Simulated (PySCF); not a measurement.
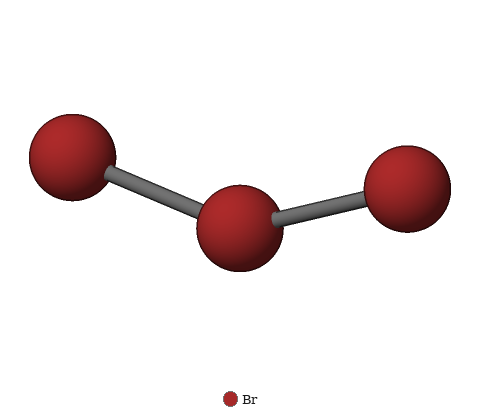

The picture shows a molecular structure as a ball-and-stick model.

Charge 0, doublet. The computed structure is the end point of a PBE0/def2-TZVP optimisation.

> Which formula does it have?

Br₃, 3 atoms: 3 bromine.

> Count the bonded pairs by element.

2 Br–Br. Sticks follow a distance rule.

The parts below concern this one geometry. Atoms keep their numbers from picture to picture.

Electronic properties

Properties computed with UKS-based PBE0, Br def2-TZVP; non-relativistic; density fitting (PySCF 2.14.0).

What does the calculation give?

- dipole moment: 0.38 D
- HOMO energy (Kohn–Sham orbital): −8.08 eV
- ⟨S²⟩ of the determinant: 0.768
- mean static polarisability: 81.7 bohr³
- ideal-gas entropy at 298 K (rigid rotor, harmonic): 330.3 J/(mol K)
- harmonic zero-point energy: 2.7 kJ/mol

Charges

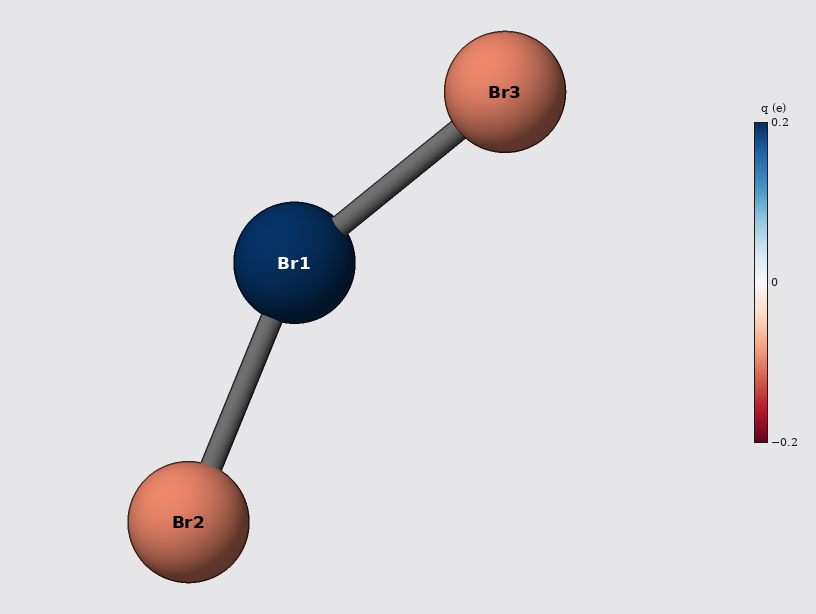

Atoms are coloured by their Mulliken charges. Properties computed with UKS-based PBE0, Br def2-TZVP; non-relativistic; density fitting (PySCF 2.14.0).

Give the Mulliken charges atom by atom.

```csv
atom,value (e)
Br1,0.20
Br2,−0.10
Br3,−0.10
```

Spin distribution

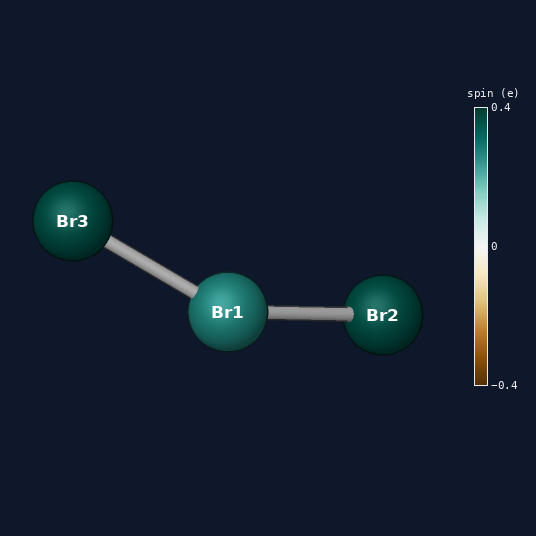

Atoms are coloured by their Mulliken spin populations. Level of theory: UKS-based PBE0, Br def2-TZVP; non-relativistic; density fitting (PySCF 2.14.0).

Give the Mulliken spin populations atom by atom.

```
atom  value (e)
 Br1       0.27
 Br2       0.36
 Br3       0.36
```

Mulliken values depend strongly on the basis set.

The PySCF run behind this (3 atoms in its input) needed 1.7 min of wall time on 4 threads of Arm Neoverse N1. The host was shared with other jobs, which can slow a run.
